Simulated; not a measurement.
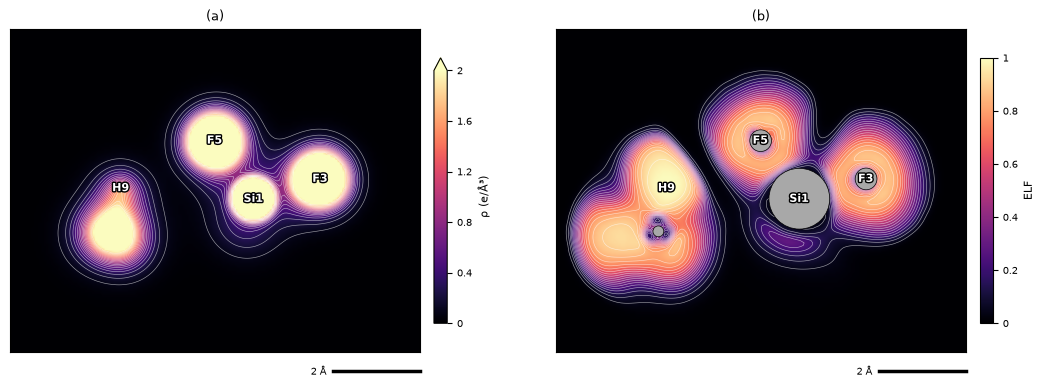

*F₃HSi···NH₃. (a) total electron density; (b) electron localisation function on the plane of atoms F3, Si1 and F5. Grey discs cover the atomic cores in the ELF map.*

Theory: UKS B3LYP-D4/def2-SVP.

```xyz
9

Si   -0.8667   -0.9757   -0.3504
H     0.4101   -1.6883   -0.2944
F    -2.0388   -1.9906   -0.7586
F    -1.2638   -0.3390    1.0697
F    -0.8528    0.1986   -1.4462
H     1.8579    0.5533    0.4536
N     1.3133    1.4127    0.5151
H     0.5733    1.2637    1.1998
H     0.8677    1.5653   -0.3886
```

Q: Read the bonding off the picture.

A:
- Atoms in the plane: Si, F and H.
- Si–F (1.60 Å): ρ is about 1.1 e/Å³ halfway; the ELF peaks at about 0.85 in the valence shell of F, 0.6 Å from its nucleus, and is about 0.45 at the midpoint.
- The ELF also peaks beside N7, F3 and F5, away from the bonds: lone-pair regions.

Run time: the B3LYP-D4/def2-SVP relaxation behind this (9 atoms in its input) needed 14 s of wall time on 2 threads of Intel Xeon Platinum 8375C (Ice Lake), with a peak memory of 0.28 GiB. The host was shared with other jobs. The program was a development build.
